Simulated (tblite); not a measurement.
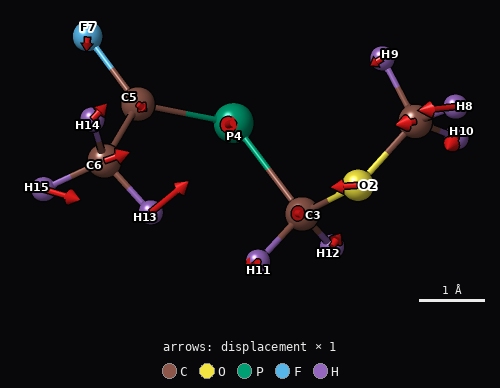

This is a relaxation of C4H8FOP. The starting structure is drawn; red arrows show the displacements, at their true length. The two geometries are superimposed by the best rigid fit.

The picture is a ball-and-stick view, seen face on.

These are results of GFN2-xTB geometry optimisation, gas phase (tblite 0.8.0), not measurements. 

Which element moves most?

Answer. Hydrogen: up to 0.86 Å, against 0.58 Å for phosphorus.

What did the optimiser do to the structure, and how much energy did it gain?

Answer. After 101 geometry steps the energy has fallen by 19.3 kcal/mol. The atom that moves furthest after the best rigid fit is an H atom (0.86 Å). By element the largest moves are H 0.86 Å, P 0.58 Å, C 0.47 Å, O 0.46 Å, F 0.26 Å. Some distances before and after: C–O 1.347 → 1.401 Å, C–H 1.129 → 1.088 Å, C–P 1.860 → 1.895 Å, C–F 1.380 → 1.358 Å. Bond angles that change, for instance: C–P–C 120.5° → 100.0°, P–C–C 120.9° → 132.9°, C–C–F 119.0° → 112.2°. Groups turn about C–P by about 35°.

Cost: the GFN2-xTB geometry optimisation behind this (15 atoms in its input) needed 0.43 s of wall time on one thread of Arm Neoverse V2, with a peak memory of 0.18 GiB. The host was shared with other jobs.
